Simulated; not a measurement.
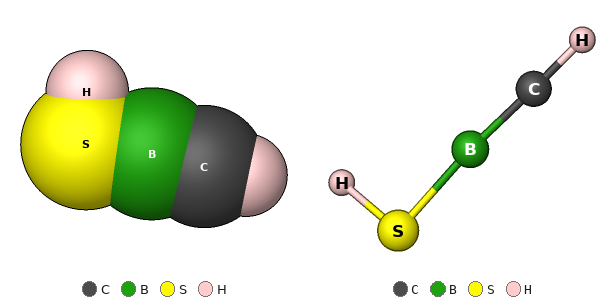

Two views of one molecule.

The species has charge +1 and is a spin singlet. Computed geometry: PBE-D4/def2-SVP optimisation. No frequency run is at hand to confirm it as a minimum.

What does the picture show?

The species is CH2BS(+). All atoms lie on one plane. Coordination: 1 C linear; 1 B linear; 1 S bent.

The calculation behind this (5 atoms in its input) needed 3.6 s (wall time) on 2 threads of Arm Neoverse V1. The host was shared, and the program was a development build.
